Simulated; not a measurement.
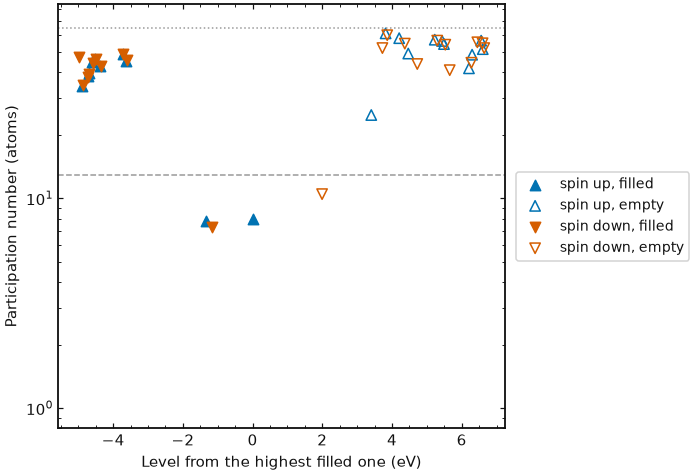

Levels near the gap of a 65-atom cell against the number of atoms over which each spreads (dotted: all atoms; dashed: a fifth of them). Host BN with interstitial B.

The material is B33N32 (defect cell), 65 atoms in the cell; a = 7.21 Å, b = 7.21 Å, c = 7.21 Å, α = 90.00°, β = 90.00°, γ = 90.00°.

DFT, HSE06, PAW, plane waves, one k point, (0.25, 0.25, 0.25), 420 eV cutoff.

**Which of these levels are localised (under the dashed line)?**

4 of the 43 levels shown spread over less than a fifth of the cell: −1.32 eV (spin up, filled, over about 8 atoms, mostly B), −1.17 eV (spin down, filled, over about 7 atoms, mostly B), 0.00 eV (spin up, filled, over about 8 atoms, mostly B) and 1.99 eV (spin down, empty, over about 10 atoms, mostly B).

**How far apart are the highest filled and the lowest empty level?**

The lowest empty level lies 1.99 eV above the highest filled one.

One k point in a finite cell, so levels carry errors of tenths of an eV.

Time and hardware: a run of the HSE06 single point behind this (65 atoms in its input) took 20 s of wall time on one NVIDIA H100 GPU, with 2 threads of AMD EPYC 7R13. The host was shared, so the time is rough. The program was a development build.
